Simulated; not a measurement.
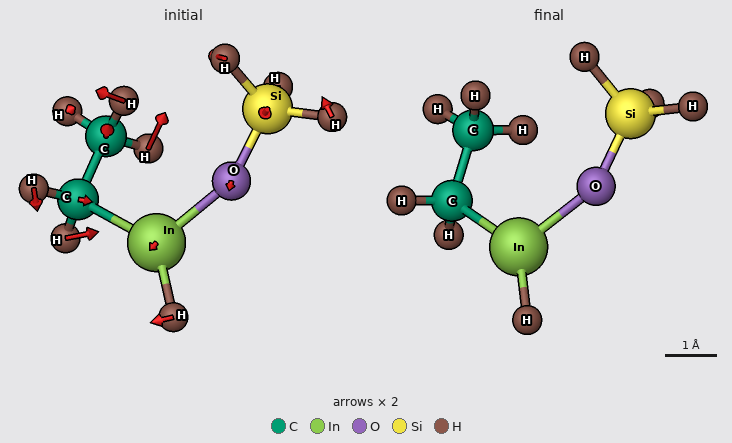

The structure of C2H9InOSi before (left) and after (right) a relaxation, at one scale. The red arrows give the displacements, magnified 2 times.

A ball-and-stick model, seen at a tilt.

The start comes from GFN2-xTB.

The calculation used an electronic-structure code, RKS PBE0-D4/def2-TZVP. Set-up: force threshold 0.005 eV/Å; at most 150 steps.

> What changed between the two?

Over 19 geometry steps the energy falls by 3.69 kcal/mol. The largest force component goes from 1.2 to 0.0038 eV/Å. The forces were under the threshold at step 12 (counted from 0), but the run went on from there. An H atom moves most after the best rigid fit: 0.58 Å. By element the largest moves are H 0.58 Å, C 0.26 Å, Si 0.22 Å, In 0.12 Å, O 0.12 Å. Among the contacts that change: C–In 2.260 → 2.149 Å, H–In 1.744 → 1.708 Å, H–Si 1.465 → 1.490 Å, In–O 1.979 → 2.004 Å. Bond angles that change, for instance: In–O–Si 152.2° → 145.3°, C–C–In 109.0° → 113.9°, O–Si–H 106.5° → 110.5°.

Run time: the PBE0-D4/def2-TZVP relaxation behind this (14 atoms in its input) took 44 s (wall time) on one NVIDIA H100 GPU, with 2 threads of AMD EPYC 7R13. The host and GPU were shared with other jobs. The program was a development build.
